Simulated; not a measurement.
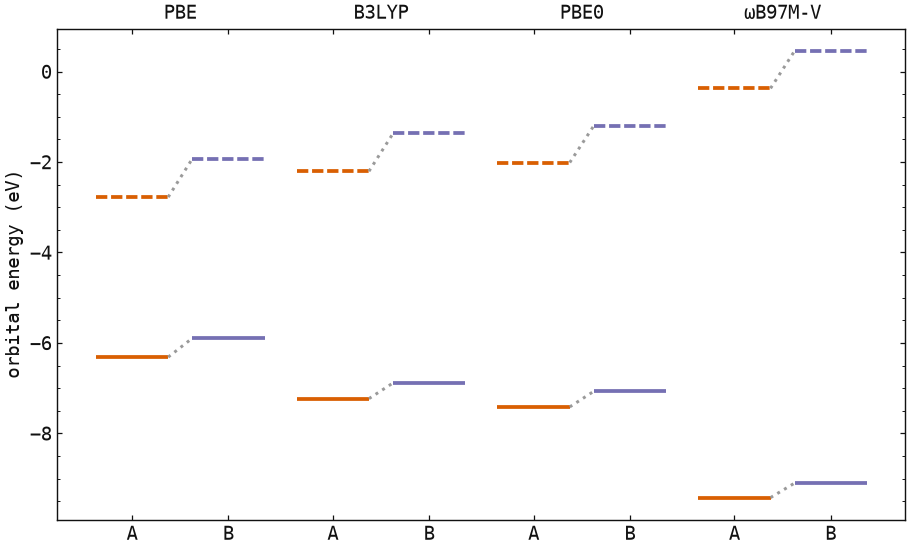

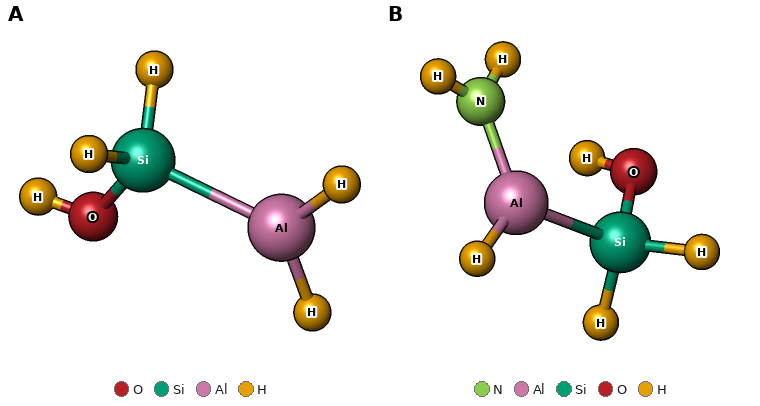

One change: A, AlSiH₅O (SMILES O[SiH2][AlH2]), becomes B, AlSiNH₆O (SMILES [NH2][AlH][SiH2]O). H on Al is replaced by NH₂. HOMO (solid) and LUMO (dashed) computed in def2-TZVPP at PBE0-D4/def2-TZVP geometries, both minima by their frequencies, gas phase. Empty levels above zero depend strongly on the basis.

What does the change do to HOMO and LUMO?

Answer. PBE: the HOMO rises by 0.42 eV, the LUMO rises by 0.85 eV, and the separation goes from 3.54 to 3.97 eV. B3LYP: the HOMO rises by 0.35 eV, the LUMO rises by 0.84 eV, and the separation goes from 5.03 to 5.52 eV. PBE0: the HOMO rises by 0.35 eV, the LUMO rises by 0.81 eV, and the separation goes from 5.40 to 5.87 eV. ωB97M-V: the HOMO rises by 0.32 eV, the LUMO rises by 0.83 eV, and the separation goes from 9.05 to 9.56 eV.

Do the functionals agree on the effect?

Answer. They agree on the direction for both levels; the HOMO shift lies between 0.32 and 0.42 eV and the LUMO shift between 0.81 and 0.85 eV, while the separations themselves differ by up to 5.6 eV between functionals.

Known limits of this run: one conformer of each flexible molecule.
